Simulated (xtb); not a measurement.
# GaPH3F3 (SMILES [F][Ga-]([F])([F])[PH3+]) at GFN2-xTB

Aim: the vertical ionisation energy of GaPH3F3 at GFN2-xTB, from 2 runs. 

The calculation is run with xtb 6.7.1.

13 further runs of the same task are left out: 13 set aside as unsound or not needed.

**1. Starting point**

GaPH3F3: 8 atoms, total charge 0, spin state singlet. SMILES: `[F][Ga-]([F])([F])[PH3+]`. The shape is that of a PBE0-D4/def2-TZVP optimisation.

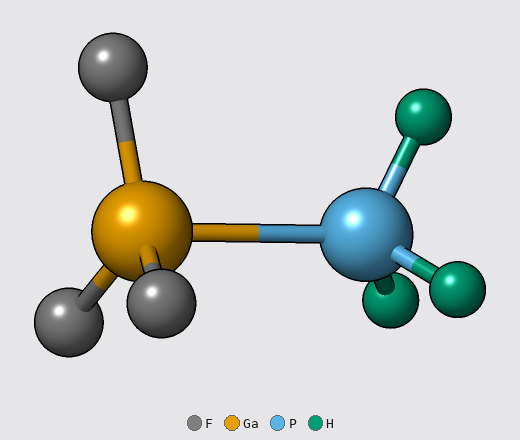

Viewed from a chosen angle; fluorine grey, gallium amber, phosphorus blue, hydrogen teal.

**2. Energy and forces at GFN2-xTB**

.CHRG

```
0
```

.UHF

```
0
```

geom.xyz

```xyz
8
start
F     -0.15040    -2.04030     1.27690
Ga     0.73610    -1.17100     0.03840
F      2.30930    -0.53700     0.48390
F      0.54060    -1.72300    -1.61460
P     -0.58120     0.94410    -0.04420
H     -1.67050     1.05880     0.83750
H     -1.19720     1.27150    -1.26510
H      0.10550     2.13980     0.23130
```

Command:

```bash
xtb --gfn 2 --grad --json --parallel 1 -- geom.xyz > run.log
```

The log of the run:

```text
* xtb version 6.7.1
[...]
          :  # basis functions                  35          :
[...]
          :  # electrons                        32          :
[...]
          :  Hamiltonian                  GFN2-xTB          :
[...]
          :  net charge                          0          :
          :  unpaired electrons                  0          :
[...]
   *** convergence criteria satisfied after 11 iterations ***
[...]
         ::                     SUMMARY                     ::
         :::::::::::::::::::::::::::::::::::::::::::::::::::::
         :: total energy             -19.615497595683 Eh    ::
         :: gradient norm              0.022561459610 Eh/a0 ::
         :: HOMO-LUMO gap              5.666560209307 eV    ::
         ::.................................................::
         :: SCC energy               -19.651259058433 Eh    ::
         :: -> isotropic ES            0.091893982725 Eh    ::
         :: -> anisotropic ES         -0.000210859183 Eh    ::
         :: -> anisotropic XC          0.000867789639 Eh    ::
         :: -> dispersion             -0.004291358168 Eh    ::
         :: repulsion energy           0.035761462751 Eh    ::
         :: add. restraining           0.000000000000 Eh    ::
         :: total charge               0.000000000000 e     ::
         :::::::::::::::::::::::::::::::::::::::::::::::::::::
[...]
        16        2.0000           -0.4765739             -12.9682 (HOMO)
        17                         -0.2683316              -7.3017 (LUMO)
[...]
     #   Z          covCN         q      C6AA      α(0)
     1   9 F        0.693    -0.236    11.623     4.025
     2  31 Ga       2.961     0.153   214.854    32.871
     3   9 F        0.693    -0.236    11.624     4.025
     4   9 F        0.693    -0.236    11.623     4.025
     5  15 P        3.811     0.273   148.667    21.903
     6   1 H        0.976     0.094     1.839     2.119
     7   1 H        0.976     0.094     1.839     2.119
     8   1 H        0.976     0.094     1.839     2.119
[...]
molecular dipole:
                 x           y           z       tot (Debye)
 q only:       -1.778       2.855      -0.112
   full:       -1.722       2.765      -0.108       8.283
molecular quadrupole (traceless):
[...]
          | TOTAL ENERGY              -19.615497595683 Eh   |
          | GRADIENT NORM               0.022561459610 Eh/α |
          | HOMO-LUMO GAP               5.666560209307 eV   |
           -------------------------------------------------
[...]
```

Standard error:

```text
normal termination of xtb
```

Wall time 0.043 s (1 thread of Intel Xeon Platinum 8559C (Emerald Rapids), shared host).

**3. The doublet cation, same level**

coord

```
$coord angs
    -0.1504000    -2.0403000     1.2769000  F
     0.7361000    -1.1710000     0.0384000  Ga
     2.3093000    -0.5370000     0.4839000  F
     0.5406000    -1.7230000    -1.6146000  F
    -0.5812000     0.9441000    -0.0442000  P
    -1.6705000     1.0588000     0.8375000  H
    -1.1972000     1.2715000    -1.2651000  H
     0.1055000     2.1398000     0.2313000  H
$end
```

Command:

```bash
xtb coord --grad --gfn 2 -c 1 --uhf 1 > xtb.out
```

The log of the run:

```text
* xtb version 6.7.1
[...]
          :  # basis functions                  35          :
[...]
          :  # electrons                        31          :
[...]
          :  Hamiltonian                  GFN2-xTB          :
[...]
          :  net charge                          1          :
          :  unpaired electrons                  1          :
[...]
   *** convergence criteria satisfied after 14 iterations ***
[...]
         ::                     SUMMARY                     ::
         :::::::::::::::::::::::::::::::::::::::::::::::::::::
         :: total energy             -19.034361821859 Eh    ::
         :: gradient norm              0.049444763294 Eh/a0 ::
         :: HOMO-LUMO gap              5.988443335952 eV    ::
         ::.................................................::
         :: SCC energy               -19.070123284610 Eh    ::
         :: -> isotropic ES            0.194047915408 Eh    ::
         :: -> anisotropic ES         -0.006998161740 Eh    ::
         :: -> anisotropic XC          0.003857712699 Eh    ::
         :: -> dispersion             -0.003813209846 Eh    ::
         :: repulsion energy           0.035761462751 Eh    ::
         :: add. restraining           0.000000000000 Eh    ::
         :: total charge               1.000000000229 e     ::
         :::::::::::::::::::::::::::::::::::::::::::::::::::::
[...]
        16        1.0422           -0.6863435             -18.6764 (HOMO)
        17                         -0.4662723             -12.6879 (LUMO)
[...]
     #   Z          covCN         q      C6AA      α(0)
     1   9 F        0.693    -0.106    10.326     3.794
     2  31 Ga       2.961     0.253   212.326    32.677
     3   9 F        0.693    -0.107    10.327     3.794
     4   9 F        0.693    -0.106    10.326     3.794
     5  15 P        3.811     0.569   137.365    21.054
     6   1 H        0.976     0.166     1.285     1.772
     7   1 H        0.976     0.166     1.285     1.772
     8   1 H        0.976     0.166     1.285     1.772
[...]
molecular dipole:
                 x           y           z       tot (Debye)
 q only:       -1.683       2.722      -0.120
   full:       -1.527       2.472      -0.110       7.391
molecular quadrupole (traceless):
[...]
          | TOTAL ENERGY              -19.034361821859 Eh   |
          | GRADIENT NORM               0.049444763294 Eh/α |
          | HOMO-LUMO GAP               5.988443335952 eV   |
           -------------------------------------------------
[...]
```

Standard error:

```text
normal termination of xtb
```

It took 0.042 s on 1 thread of Intel Xeon Platinum 8559C (Emerald Rapids), shared host.

**4. Outcome**

At GFN2-xTB:

| quantity | value |
| --- | --- |
| singlet GaPH3F3: total energy | -19.61550 Eh |
| singlet GaPH3F3: dipole moment | 8.28 D |
| singlet GaPH3F3: HOMO energy | -12.97 eV |
| singlet GaPH3F3: LUMO energy | -7.30 eV |
| singlet GaPH3F3: HOMO–LUMO gap | 5.67 eV |
| singlet GaPH3F3: dispersion energy | -11.27 kJ/mol |
| singlet GaPH3F3: largest force on an atom | 0.732 eV/Å |
| singlet GaPH3F3: mean polarisability (D4 model) | 73.2 bohr³ |
| doublet cation: total energy | -19.03436 Eh |
| doublet cation: HOMO energy (partly filled) | -18.68 eV |
| doublet cation: LUMO energy | -12.69 eV |
| doublet cation: dispersion energy | -10.01 kJ/mol |
| doublet cation: largest force on an atom | 2.192 eV/Å |
| doublet cation: mean polarisability (D4 model) | 70.4 bohr³ |
| vertical ionisation energy (to the doublet cation) | 15.814 eV |

**Reading.** Removing an electron at fixed nuclei costs 15.81 eV (1526 kJ/mol). The largest force (singlet GaPH3F3) is 0.73 eV/Å: the shape isn't a stationary point for this species at this level. xTB total energies overstate such differences by several eV unless an empirical shift is taken off; none is applied here. Mulliken charges (singlet GaPH3F3) run from -0.24 on F3 to +0.27 on P5. Mulliken charges (doublet cation) run from -0.11 on F3 to +0.57 on P5.
